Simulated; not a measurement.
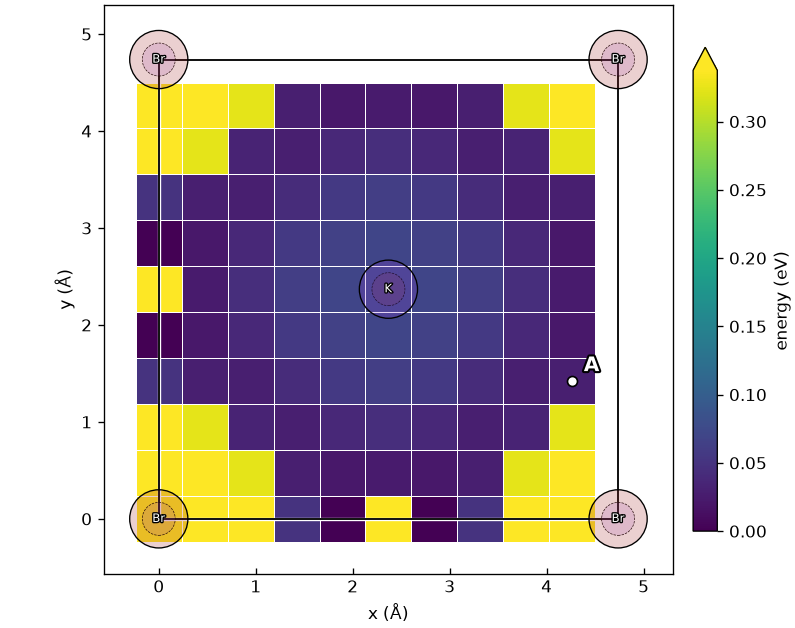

N on a KBr(100) slab cut from the Fm-3m phase, its upper half relaxed before the scan (4 atoms of substrate and one adsorbate in a 1 × 1 cell). N is moved over the surface cell; relaxed at each place: the height of the adsorbate's atoms; substrate rigid; the origin of the map has the adsorbate above Br4. Places are given modulo a cell vector. The map is drawn in real space over the plane of the surface. The grid has 10 × 10 points; 21 points were computed and 79 follow by symmetry. All energies are given in eV relative to the lowest grid point. Energies and slopes of some neighbouring points disagree (a jump in structure or state, or too coarse a mesh). The relaxed height changes by up to 2.2 Å between neighbouring points. The magnetic moment jumps between some neighbouring points. With one adsorbate in each 1 × 1 cell, its nearest image is 4.7 Å away, so neighbouring adsorbates interact. Method: DFT PBE, scalar-relativistic, plane waves, PAW. Settings: cutoff 420 eV, k-mesh 6×6×1, gaussian smearing 0.05 eV, spin-polarised.

Drawn: one coloured cell a grid point, labelled circles for the atoms of the top layer and small ones for the second layer, the outline of one cell of the plane, one colour for all values above the top of the scale, the point A.

Which way does the force act at A, and how strong is it?

Answer. A, at (9/10, 3/10) of the cell vectors, is not a stationary point. The computed force is 0.027 eV/Å in the plane, pointing up in the picture (components −0.010 and 0.025 eV/Å).

The run behind this (5 atoms in its input) needed 15 min of wall time on 4 threads of Arm Neoverse V1. Launch command: `dft run input.yaml --threads 4 --pin off --max-ram 12288MiB --backend cpu --events-out ev --progress --plain --runs-dir out`. The host was shared with other jobs. The program was a development build.
